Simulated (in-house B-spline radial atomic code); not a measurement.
The Ce⁸⁺ ion in the configuration [Kr] 4d10 5s2 5p2 (high spin). All runs are non-relativistic, spin-polarised and spherical, computed with an in-house B-spline radial code. Hartree-Fock is the average over the configuration. Wanted, and plotted below: the eigenvalue (eV) of the 5s up orbital by 5 methods.

The deepest is Hartree-Fock (−141.8) and the shallowest BLYP (−132.6), a spread of 9.15 eV. In order (eV): Hartree-Fock (−141.8), SCAN (−133.9), LDA (VWN5) (−133.1), PBE (−132.8), BLYP (−132.6). On the whole, exact exchange removes self-interaction and deepens occupied levels.

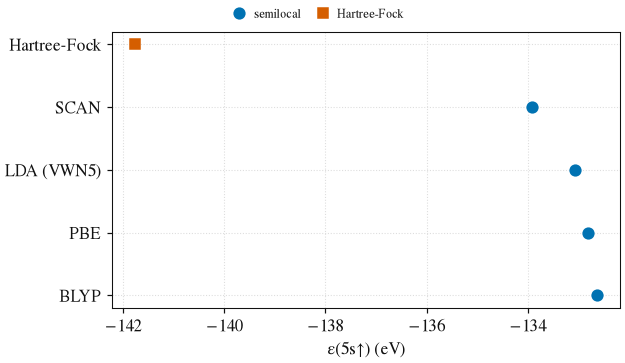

Time and hardware: 5 timed runs behind this took 0.17 to 0.39 s of wall time each (median 0.29 s), on one thread (processor not recorded).
